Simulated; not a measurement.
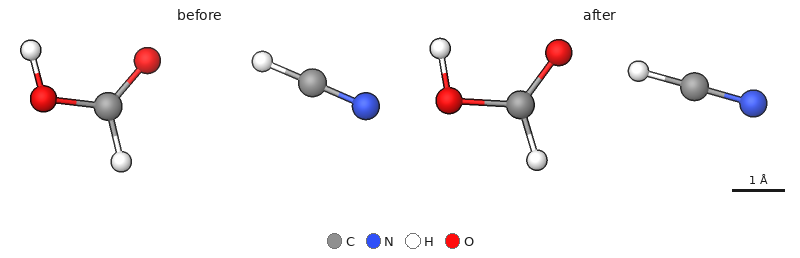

The structure of C$_{2}$H$_{3}$NO$_{2}$ before (left) and after (right) a relaxation, at one scale.

A ball-and-stick model, seen face on.

The run prepares the start of a later molecular dynamics calculation, from a guessed geometry.

Method: RKS PBE0/STO-3G. (no spin polarisation; force threshold 0.02 eV/Å; at most 40 steps)

### Describe what moved and what it gained.

The atom that moves furthest after the best rigid fit is an H atom (0.55 Å). By element the largest moves are H 0.55 Å, O 0.37 Å, C 0.35 Å, N 0.35 Å. Some distances before and after: C–O 1.316 → 1.388 Å, C–H 1.061 → 1.128 Å, C–O 1.196 → 1.254 Å, H–O 0.973 → 1.023 Å. Bond angles that change, for instance: C–O–H 111.3° → 102.9°, O–C–H 124.3° → 126.9°, O–C–O 125.6° → 123.2°. After 10 geometry steps the energy has fallen by 85.5 kJ/mol. The largest force component goes from 6.6 to 0.0063 eV/Å.

Limits of the set-up: the start holds two separate molecules, 2.2 Å apart at their closest, whose relative position is a soft coordinate and is computed without a dispersion correction; STO-3G is a minimal basis, so the numbers are rough.

Time and hardware: the PBE0/STO-3G relaxation behind this (8 atoms in its input) took 7.4 s of wall time on one thread (processor not recorded). Command: `dft run input.yaml --threads 1 --pin off --max-ram 2048MiB --backend cpu --events-out ev --progress --plain --runs-dir out`. The program was a development build.
